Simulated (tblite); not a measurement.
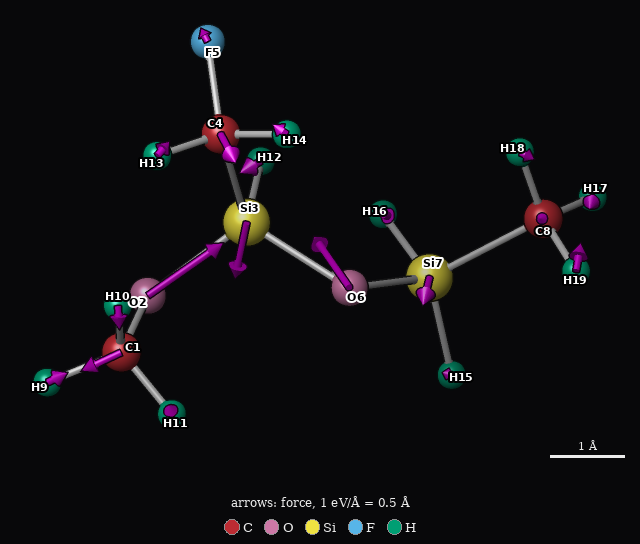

Starting geometry of C3H11FO2Si2 with the computed forces as purple arrows. A ball-and-stick model, seen at a tilt.

Computed with GFN2-xTB geometry optimisation, gas phase in tblite 0.8.0. 

### What follows when this structure is relaxed?

It isn't relaxed: the largest force vector, on O6, is 2.75 eV/Å. The final displacements follow the starting forces only in part (cosine between the two patterns 0.32). After 229 geometry steps the energy has fallen by 136.4 kJ/mol. The largest moves after the best rigid fit, 1.54 Å, are those of F5 and H10. Largest moves by element: F 1.54 Å, H 1.54 Å, O 1.41 Å, C 0.64 Å, Si 0.37 Å. Among the contacts that change: Si3–Si7 2.783 → 3.180 Å, O2–Si3 1.718 → 1.618 Å, Si3–O6 1.712 → 1.614 Å, O6–Si7 1.724 → 1.636 Å. Among the angles between lasting bonds that change: Si3–O6–Si7 108.1° → 156.0°, C1–O2–Si3 112.1° → 127.2°, O2–Si3–C4 111.6° → 101.9°. Among other motions, groups turn about C1–O2 by about 120°, O2–Si3 by about 115°, Si3–O6 by about 105°. Cost: 2.1 s on 1 thread of Arm Neoverse V1 (shared host).
